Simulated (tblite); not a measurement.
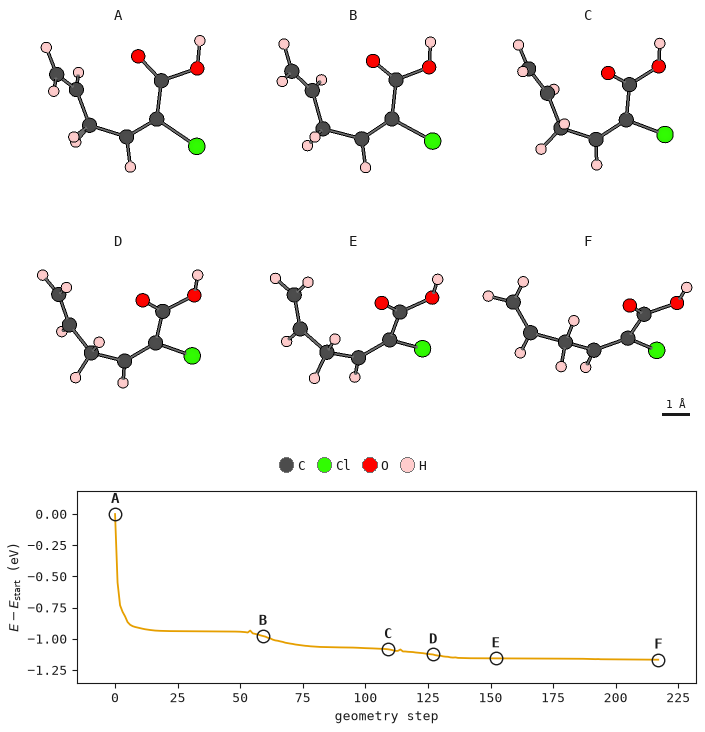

Frames of a relaxation of C6H7ClO2, marked on the history of the run. The picture is a ball-and-stick view, seen face on.

The calculation used GFN2-xTB geometry optimisation, gas phase in tblite 0.8.0. 

What happens along the run?

Answer. An H atom moves most after the best rigid fit: 2.29 Å. Largest moves by element: H 2.29 Å, Cl 1.98 Å, O 1.95 Å, C 0.88 Å. Among the contacts that change: C–C 1.419 → 1.501 Å, C–O 1.407 → 1.334 Å, C–H 1.162 → 1.096 Å, H–O 1.034 → 0.970 Å. Bond angles that change, for instance: C–C–C 127.7° → 110.3°, C–C–H 127.0° → 115.6°, H–C–H 97.5° → 108.2°. Groups turn about C–C by about 130°. The energy falls by 1.167 eV in 217 geometry steps. From step 0 to 59: an O atom moves most (0.63 Å), energy −0.977 eV. From step 59 to 109: H atoms move most (0.77 Å), energy −0.107 eV. From step 109 to 127: an H atom moves most (0.99 Å), energy −0.042 eV. From step 127 to 152: an H atom moves most (0.55 Å), energy −0.031 eV. From step 152 to 217: an H atom moves most (0.89 Å), energy −0.010 eV.

| step | E − E(0), eV |
| --- | --- |
| 0 | 0.0000 |
| 1 | -0.5487 |
| 2 | -0.7307 |
| 3 | -0.7831 |
| 4 | -0.8198 |
| 5 | -0.8653 |
| 6 | -0.8868 |
| 7 | -0.8980 |
| 8 | -0.9047 |
| 9 | -0.9097 |
| 10 | -0.9141 |
| 21 | -0.9375 |
| 32 | -0.9394 |
| 43 | -0.9406 |
| 54 | -0.9335 |
| 64 | -1.0123 |
| 75 | -1.0531 |
| 86 | -1.0673 |
| 97 | -1.0714 |
| 108 | -1.0812 |
| 119 | -1.1058 |
| 130 | -1.1347 |
| 141 | -1.1546 |
| 152 | -1.1564 |
| 163 | -1.1571 |
| 173 | -1.1583 |
| 184 | -1.1590 |
| 195 | -1.1635 |
| 206 | -1.1658 |
| 217 | -1.1667 |

Run time: the GFN2-xTB geometry optimisation behind this (16 atoms in its input) took 1.6 s on one thread of Arm Neoverse V1, with a peak memory of 0.17 GiB. The host was shared with other jobs.
